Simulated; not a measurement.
Geometry relaxation of CH$_{6}$GeO (charge −1) (part 1 of 2)

The run: geometry relaxation of CH$_{6}$GeO, charge −1, multiplicity 2. Method and program: wB97X-V/def2-SVP, UKS.

The geometry comes from this level: PBE0-D4/def2-TZVP. Figures and captions count atoms from 1; the log counts them from 0 in places.

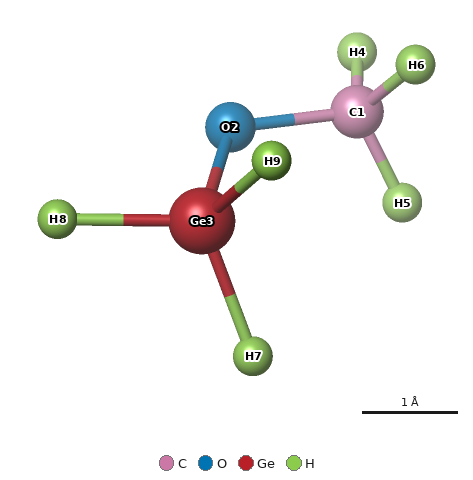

Figure 1. The structure as given in the input (ball-and-stick view, seen at a tilt; atoms are numbered from 1 in the order of the input). Sticks mark near contacts. Bond lengths as drawn: C–H 1.09 to 1.10 Å, C–O 1.41 Å, Ge–H 1.53 to 1.54 Å and Ge–O 1.78 Å.

## Summary

```tsv
quantity	value
outcome	converged
total energy	−2193.303203 hartree
basis functions	90
largest force	0.005 eV/Å
⟨S²⟩	0.757
SCF solution under orbital rotations	stable
hardware	1 thread of Arm Neoverse V1, 24 GiB of memory available, shared host
wall time	7 min
peak memory	0.4 GiB
```

## Input file
```yaml
crystal:
  periodic: [false, false, false]
  atoms:
    - {symbol: C, position_ang: [-0.461600, 0.939500, -0.879600]}
    - {symbol: O, position_ang: [-0.657300, -0.383600, -0.447300]}
    - {symbol: Ge, position_ang: [0.409500, -1.004400, 0.834300]}
    - {symbol: H, position_ang: [-1.194400, 1.152600, -1.661500]}
    - {symbol: H, position_ang: [0.540900, 1.094500, -1.301500]}
    - {symbol: H, position_ang: [-0.607700, 1.666800, -0.069200]}
    - {symbol: H, position_ang: [1.870200, -0.939000, 0.345100]}
    - {symbol: H, position_ang: [-0.054100, -2.444000, 1.070300]}
    - {symbol: H, position_ang: [0.242900, -0.128600, 2.092200]}
basis:
  gaussian:
    orbitals: def2-SVP
magnetization:
  spin_polarized: true
  initial_magnetization: 1
total_charge: -1
hamiltonian:
  xc: {name: wB97X-V}
relax: {}
```

Launched with:
```bash
dft run run.yaml --threads 1 --pin off --max-ram 3480MiB --events-out events.jsonl --progress --plain --runs-dir runs
```

## Output
```
The last accepted step is kept in runs//last_step.txt (removed where the run ends without a failure and the disk answers)
Functional definition: wB97X-V
  name "wB97X-V"
  parameter omega = 0.3/bohr
  parameter cx = 0.167
  parameter cx1 = 0.603
  parameter cx2 = 1.194
  parameter css0 = 0.556
  parameter css1 = -0.257
  parameter cos0 = 1.219
  parameter cos1 = -1.850
  parameter b = 6.0
  parameter c = 0.01
  exchange = spin_sum(e_x_unif_sr(omega)*poly(b97_u_x, 1 - cx, cx1, cx2)) + cx*exact_x_sr(omega) + exact_x_lr(omega)
  correlation = spin_sum(e_c_pw_same_spin*poly(b97_u_same, css0, css1))
      + integral(e_c_pw_opposite_spin*poly(b97_u_opposite, cos0, cos1)) + vv10(b, c)
976 factors; integrals over basis functions are off by at most 3.2e-4 eV
284 factors; integrals over basis functions are off by at most 4.9e-7 eV
mean field evaluation 1: about -59680.6609 eV, gradient 1.5e1 eV
mean field evaluation 2: about -59681.2781 eV, gradient 1.1e1 eV
mean field evaluation 4: about -59681.5232 eV, gradient 4.3e-1 eV
mean field evaluation 8: about -59681.5467 eV, gradient 1.2e-1 eV
mean field evaluation 16: about -59681.5474 eV, gradient 3.3e-4 eV
mean field -59681.54737210 eV, -2193.2564123189 hartree, gradient 4.7e-5 eV, S^2 0.752472; 4 other end points of the search recorded, 0 dependent functions left out
the calculation of the forces begins
reference -59681.54737123 eV, -2193.2564122871 hartree; 27, 26 occupied and 63, 64 virtual orbitals, 976 factors
relax step   1: F+E_penalty+E_count = -59681.54737210 eV  Δ(F+E_penalty+E_count) = +0.000e0 eV  max|allowed force component| = 2.835e0 eV/Å  Δτ_max = 0.0000 Å  (61 SCF iters, accepted)
these checks for a lower state are left out or cut short: starts, cluster_reference, orbital_swaps, neighbouring_geometries, increment
976 factors; integrals over basis functions are off by at most 3.4e-4 eV
284 factors; integrals over basis functions are off by at most 5.8e-7 eV
mean field evaluation 32: about -59682.1281 eV, gradient 6.0e-1 eV
mean field -59682.15811888 eV, -2193.2788568492 hartree, gradient 1.0e-5 eV, S^2 0.751589; 0 other end points of the search recorded, 0 dependent functions left out
[... from here on the field's lines of each further geometry are left out, up to the last ...]
relax step   2: F+E_penalty+E_count = -59682.15811888 eV  Δ(F+E_penalty+E_count) = -6.107e-1 eV  max|allowed force component| = 2.091e0 eV/Å  Δτ_max = 0.1821 Å  (46 SCF iters, accepted)
relax step   3: F+E_penalty+E_count = -59682.69170363 eV  Δ(F+E_penalty+E_count) = -5.336e-1 eV  max|allowed force component| = 1.089e0 eV/Å  Δτ_max = 0.1989 Å  (35 SCF iters, accepted)
relax step   4: F+E_penalty+E_count = -59682.73213858 eV  Δ(F+E_penalty+E_count) = -4.043e-2 eV  max|allowed force component| = 5.107e-1 eV/Å  Δτ_max = 0.0595 Å  (36 SCF iters, accepted)
relax step   5: F+E_penalty+E_count = -59682.74212912 eV  Δ(F+E_penalty+E_count) = -9.991e-3 eV  max|allowed force component| = 7.120e-2 eV/Å  Δτ_max = 0.0259 Å  (33 SCF iters, accepted)
relax step   6: F+E_penalty+E_count = -59682.73809616 eV  Δ(F+E_penalty+E_count) = +4.033e-3 eV  max|allowed force component| = 2.709e-1 eV/Å  Δτ_max = 0.0481 Å  (32 SCF iters, rejected (line search))
relax step   7: F+E_penalty+E_count = -59682.74399980 eV  Δ(F+E_penalty+E_count) = -1.871e-3 eV  max|allowed force component| = 2.426e-2 eV/Å  Δτ_max = 0.0219 Å  (34 SCF iters, accepted)
relax step   8: F+E_penalty+E_count = -59682.74420207 eV  Δ(F+E_penalty+E_count) = -2.023e-4 eV  max|allowed force component| = 1.643e-2 eV/Å  Δτ_max = 0.0066 Å  (31 SCF iters, accepted)
relax step   9: F+E_penalty+E_count = -59682.74424926 eV  Δ(F+E_penalty+E_count) = -4.719e-5 eV  max|allowed force component| = 9.906e-3 eV/Å  Δτ_max = 0.0057 Å  (30 SCF iters, accepted)
relax step  10: F+E_penalty+E_count = -59682.74436453 eV  Δ(F+E_penalty+E_count) = -1.153e-4 eV  max|allowed force component| = 1.280e-2 eV/Å  Δτ_max = 0.0228 Å  (34 SCF iters, accepted)
relax step  11: F+E_penalty+E_count = -59682.74440165 eV  Δ(F+E_penalty+E_count) = -3.712e-5 eV  max|allowed force component| = 4.791e-3 eV/Å  Δτ_max = 0.0032 Å  (25 SCF iters, accepted)
relax step  12: F+E_penalty+E_count = -59682.74445921 eV  Δ(F+E_penalty+E_count) = -5.756e-5 eV  max|allowed force component| = 9.594e-3 eV/Å  Δτ_max = 0.0060 Å  (31 SCF iters, accepted)
relax step  13: F+E_penalty+E_count = -59682.74539393 eV  Δ(F+E_penalty+E_count) = -9.347e-4 eV  max|allowed force component| = 7.571e-2 eV/Å  Δτ_max = 0.0660 Å  (36 SCF iters, accepted)
relax step  14: F+E_penalty+E_count = -59682.75016310 eV  Δ(F+E_penalty+E_count) = -4.769e-3 eV  max|allowed force component| = 1.779e-1 eV/Å  Δτ_max = 0.1103 Å  (36 SCF iters, accepted)
relax step  15: F+E_penalty+E_count = -59682.76501364 eV  Δ(F+E_penalty+E_count) = -1.485e-2 eV  max|allowed force component| = 2.630e-1 eV/Å  Δτ_max = 0.1133 Å  (34 SCF iters, accepted)
relax step  16: F+E_penalty+E_count = -59682.78339446 eV  Δ(F+E_penalty+E_count) = -1.838e-2 eV  max|allowed force component| = 3.145e-1 eV/Å  Δτ_max = 0.1990 Å  (37 SCF iters, accepted)
relax step  17: F+E_penalty+E_count = -59682.79794478 eV  Δ(F+E_penalty+E_count) = -1.455e-2 eV  max|allowed force component| = 4.489e-1 eV/Å  Δτ_max = 0.1154 Å  (37 SCF iters, accepted)
relax step  18: F+E_penalty+E_count = -59682.81165004 eV  Δ(F+E_penalty+E_count) = -1.371e-2 eV  max|allowed force component| = 1.945e-1 eV/Å  Δτ_max = 0.1110 Å  (32 SCF iters, accepted)
relax step  19: F+E_penalty+E_count = -59682.81664669 eV  Δ(F+E_penalty+E_count) = -4.997e-3 eV  max|allowed force component| = 1.314e-1 eV/Å  Δτ_max = 0.0779 Å  (33 SCF iters, accepted)
relax step  20: F+E_penalty+E_count = -59682.82019761 eV  Δ(F+E_penalty+E_count) = -3.551e-3 eV  max|allowed force component| = 6.375e-2 eV/Å  Δτ_max = 0.0277 Å  (34 SCF iters, accepted)
relax step  21: F+E_penalty+E_count = -59682.82050378 eV  Δ(F+E_penalty+E_count) = -3.062e-4 eV  max|allowed force component| = 3.205e-2 eV/Å  Δτ_max = 0.0166 Å  (31 SCF iters, accepted)
relax step  22: F+E_penalty+E_count = -59682.82056960 eV  Δ(F+E_penalty+E_count) = -6.581e-5 eV  max|allowed force component| = 1.334e-2 eV/Å  Δτ_max = 0.0027 Å  (27 SCF iters, accepted)
relax step  23: F+E_penalty+E_count = -59682.82058359 eV  Δ(F+E_penalty+E_count) = -1.399e-5 eV  max|allowed force component| = 1.143e-2 eV/Å  Δτ_max = 0.0089 Å  (30 SCF iters, accepted)
the calculation of the forces begins
reference -59682.82061088 eV, -2193.3032029810 hartree; 27, 26 occupied and 63, 64 virtual orbitals, 976 factors
relax step  24: F+E_penalty+E_count = -59682.82061213 eV  Δ(F+E_penalty+E_count) = -2.854e-5 eV  max|allowed force component| = 4.282e-3 eV/Å  Δτ_max = 0.0026 Å  (25 SCF iters, accepted)
```

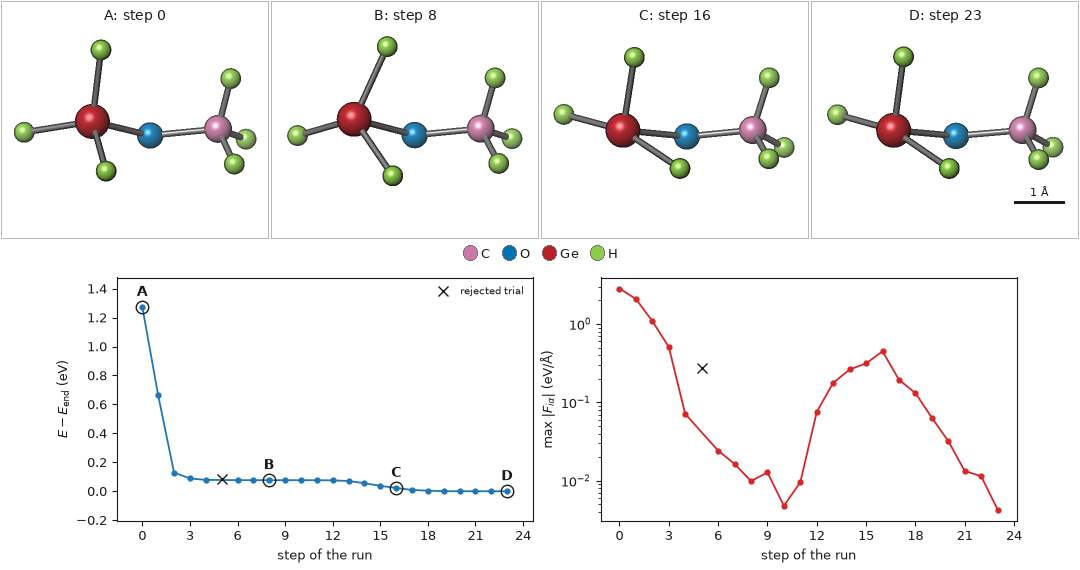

Figure 2. Frames of the relaxation (ball-and-stick view, seen at a tilt) above the curves, on which the letters mark them (the first geometry is step 0 here and step 1 in the log).

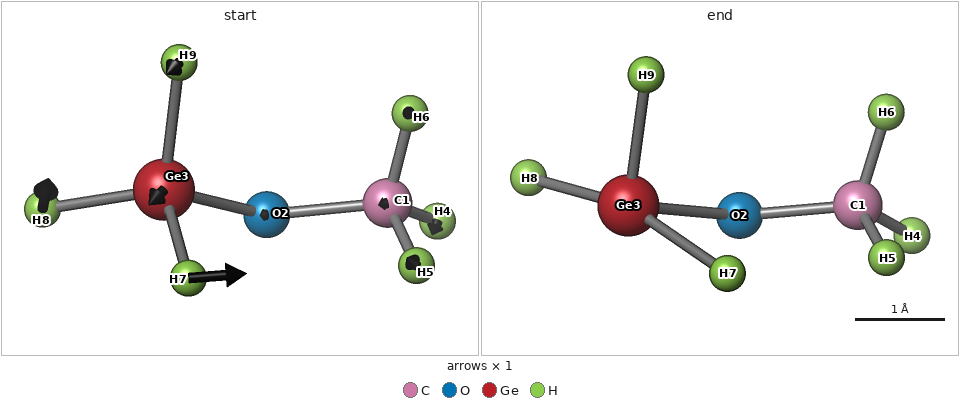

Figure 3. Before (left) and after (right) the relaxation, at one scale (ball-and-stick view, seen at a tilt). The black arrows give the displacements, at true length. Over 23 geometry steps the energy falls by 1.273 eV. The largest force component goes from 2.8 to 0.0043 eV/Å. The line search rejected the trial step at point 5 (counted from 0) and went back. H7 moves most after the best rigid fit: 0.67 Å. Largest moves by element: H 0.67 Å, Ge 0.28 Å, C 0.11 Å, O 0.09 Å. Among the contacts that change: Ge3–H7 1.542 → 1.694 Å, Ge3–H8 1.531 → 1.673 Å, O2–Ge3 1.779 → 1.886 Å, Ge3–H9 1.542 → 1.594 Å. Among the angles that change: H7–Ge3–H8 112.1° → 163.3°, O2–Ge3–H7 108.9° → 88.5°, O2–Ge3–H8 104.9° → 86.2°. (Atoms are counted from 1 in the order of the input.)

```
976 factors; integrals over basis functions are off by at most 3.6e-4 eV
284 factors; integrals over basis functions are off by at most 5.8e-7 eV
mean field -59682.82061213 eV, -2193.3032030269 hartree, gradient 6.5e-5 eV, S^2 0.756620; 1 other end points of the search recorded, 0 dependent functions left out
the calculation of the forces begins
reference -59682.82061088 eV, -2193.3032029810 hartree; 27, 26 occupied and 63, 64 virtual orbitals, 976 factors
Total energy: -59682.82061088 eV, -2193.3032029810 hartree
Atom 0 at    -0.428223     0.829811    -0.846715 Å, force     0.000516    -0.000893     0.004282 eV/Å
Atom 1 at    -0.609312    -0.459151    -0.407641 Å, force     0.000454    -0.003937    -0.000857 eV/Å
Atom 2 at     0.601275    -1.199456     0.834648 Å, force    -0.000366     0.001879    -0.004120 eV/Å
Atom 3 at    -1.049785     1.026310    -1.751199 Å, force    -0.002753     0.000356    -0.003779 eV/Å
Atom 4 at     0.628579     1.065845    -1.118959 Å, force     0.000676    -0.001217    -0.000956 eV/Å
Atom 5 at    -0.720922     1.604193    -0.091529 Å, force     0.000924     0.002999     0.001113 eV/Å
Atom 6 at     1.837744    -0.310869     0.091300 Å, force     0.001551     0.001786     0.002263 eV/Å
Atom 7 at    -0.590619    -2.329544     1.153584 Å, force    -0.001687     0.000195     0.001082 eV/Å
Atom 8 at     0.419662    -0.273338     2.119310 Å, force     0.000685    -0.001169     0.000972 eV/Å
Dipole moment:     0.000991     0.277816    -0.158450 e Å
```

## Trajectory as extended XYZ (Å, eV, eV/Å), 24 frames, from step=1 to step=24
```
9
Properties=species:S:1:pos:R:3:forces:R:3 step=1 energy=-59681.54737
C    -0.4616    0.9395   -0.8796   -0.3586  -0.9189   0.0952
O    -0.6573   -0.3836   -0.4473   -1.6063   0.9613  -1.9437
Ge    0.4095   -1.0044    0.8343    2.5073  -1.0788   2.8352
H    -1.1944    1.1526   -1.6615   -0.3558   0.1937  -0.4220
H     0.5409    1.0945   -1.3015    0.5283   0.1398  -0.1106
H    -0.6077    1.6668   -0.0692    0.0476   0.3801   0.4050
H     1.8702   -0.9390    0.3451    0.0715   0.1735  -0.3831
H    -0.0541   -2.4440    1.0703   -0.5754  -0.1890  -0.4482
H     0.2429   -0.1286    2.0922   -0.2587   0.3384  -0.0279
9
Properties=species:S:1:pos:R:3:forces:R:3 step=2 energy=-59682.15812
C    -0.4621    0.9003   -0.8618   -0.0529  -0.9253   0.3808
O    -0.6322   -0.4163   -0.4089   -0.4112   0.9543  -0.8261
Ge    0.4945   -1.0098    0.9160    1.4654  -1.5651   2.0908
H    -1.2036    1.1142   -1.6522   -0.0920   0.1149  -0.1391
H     0.5535    1.0696   -1.2789    0.1285   0.1153  -0.1011
H    -0.5958    1.6421   -0.0459   -0.0211   0.1899   0.0593
H     1.9105   -0.8824    0.2713    0.0145   0.5395  -0.7431
H    -0.1837   -2.4299    0.9431   -0.5928  -0.1883  -0.4645
H     0.2071   -0.0340    2.1002   -0.4385   0.7649  -0.2569
9
Properties=species:S:1:pos:R:3:forces:R:3 step=3 energy=-59682.69170
C    -0.4259    0.8563   -0.8077   -0.0168  -1.0891   0.4901
O    -0.5642   -0.4494   -0.3303   -0.4793   0.9995  -0.9106
Ge    0.5622   -1.0956    1.0188    0.4462  -0.2184   0.5169
H    -1.1787    1.0529   -1.6005   -0.0256   0.0462  -0.0453
H     0.5784    1.0530   -1.2504    0.1033   0.0642  -0.0381
H    -0.5730    1.6267   -0.0150    0.0098   0.1107   0.0623
H     1.8669   -0.7527    0.1270    0.0760   0.0958  -0.0974
H    -0.3020   -2.4523    0.8434   -0.0789  -0.1597   0.0008
H     0.1246    0.1150    1.9975   -0.0347   0.1508   0.0212
9
Properties=species:S:1:pos:R:3:forces:R:3 step=4 energy=-59682.73214
C    -0.4210    0.8370   -0.7941   -0.0705  -0.5107   0.1713
O    -0.5938   -0.4587   -0.3536   -0.0973   0.2812  -0.2213
Ge    0.5628   -1.1025    1.0225    0.1188   0.1630   0.0350
H    -1.1606    1.0729   -1.5930    0.0104   0.0599  -0.0181
H     0.5935    1.0278   -1.2251    0.0584   0.0523  -0.0122
H    -0.5583    1.6016    0.0107    0.0205   0.0712   0.0285
H     1.8593   -0.7032    0.0948   -0.1315  -0.0475   0.0943
H    -0.3086   -2.4866    0.8532    0.0485   0.0650   0.0152
H     0.1151    0.1654    1.9673    0.0427  -0.1344  -0.0927
9
Properties=species:S:1:pos:R:3:forces:R:3 step=5 energy=-59682.74213
C    -0.4212    0.8216   -0.7872   -0.0653  -0.0712  -0.0278
O    -0.6132   -0.4671   -0.3679   -0.0064   0.0058  -0.0086
Ge    0.5633   -1.0890    1.0167    0.0375  -0.0423   0.0544
H    -1.1501    1.0862   -1.5893    0.0201   0.0517  -0.0052
H     0.6008    1.0102   -1.2077    0.0248   0.0338  -0.0150
H    -0.5488    1.5829    0.0259    0.0047   0.0438   0.0065
H     1.8392   -0.6881    0.0925   -0.0413  -0.0133   0.0045
H    -0.2975   -2.4730    0.8574    0.0343   0.0214   0.0221
H     0.1159    0.1700    1.9425   -0.0085  -0.0297  -0.0309
```
